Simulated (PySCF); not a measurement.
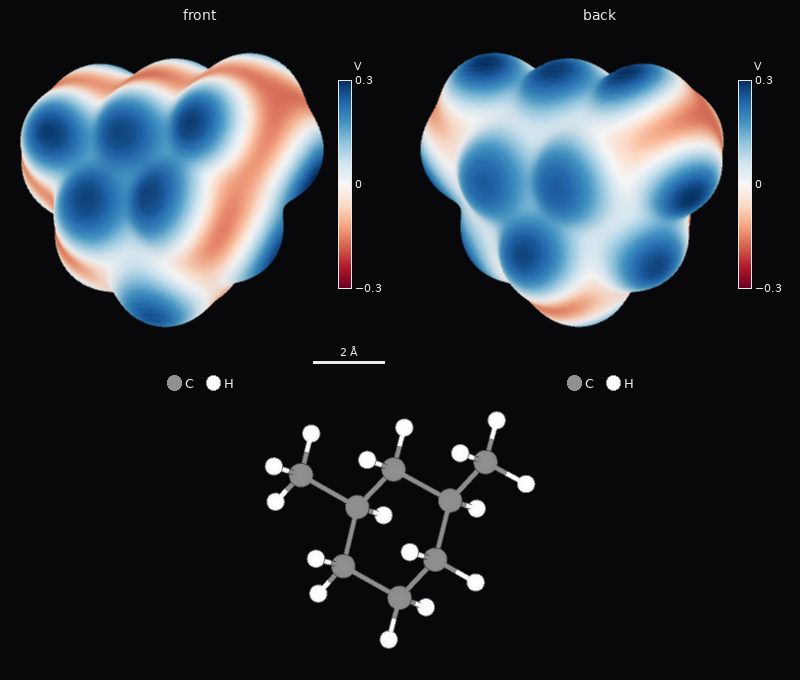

C8H16. The electrostatic potential painted on the density surface at 0.001 e/bohr³, seen from the front and from behind; red is negative and blue positive. The bare structure is drawn below in the same view.

Geometry: GFN2-xTB.

All numbers below come from PySCF, mPW1PW91/pcSseg-1, SCF density, in a chloroform solvent model, non-relativistic.

```
atom    x (Å)    y (Å)    z (Å)
   C   2.5803  -0.8132   0.2798
   C   1.3029  -0.1897  -0.2761
   C   1.1413   1.2506   0.2106
   C  -0.1406   1.8677  -0.3389
   C  -1.3523   1.0386   0.0742
   C  -1.2155  -0.4036  -0.4139
   C  -2.4223  -1.2384   0.0058
   C   0.0782  -1.0098   0.1311
   H   3.4521  -0.2369  -0.0226
   H   2.5477  -0.8390   1.3673
   H   2.6993  -1.8318  -0.0829
   H   1.3663  -0.1800  -1.3707
   H   1.1079   1.2585   1.3029
   H   2.0032   1.8450  -0.1010
   H  -0.0844   1.9086  -1.4295
   H  -0.2478   2.8910   0.0279
   H  -2.2628   1.4826  -0.3346
   H  -1.4393   1.0418   1.1635
   H  -1.1605  -0.3946  -1.5089
   H  -2.5040  -1.2686   1.0905
   H  -2.3281  -2.2591  -0.3584
   H  -3.3406  -0.8142  -0.3946
   H   0.0223  -1.0523   1.2218
   H   0.1852  -2.0335  -0.2357
```

Describe the electrostatic potential map.

Answer. The surface potential is weak everywhere (between −0.2 and +0.3 V): the molecule has no strongly electron-rich or electron-poor site.

How polar is the molecule by this calculation?

Answer. Its dipole moment is 0.16 D.

Cost: the mPW1PW91/pcSseg-1 NMR shielding run behind this (24 atoms in its input) took 41 s of wall time on one thread of Arm Neoverse V2, with a peak memory of 1.2 GiB. The host was shared with other jobs.
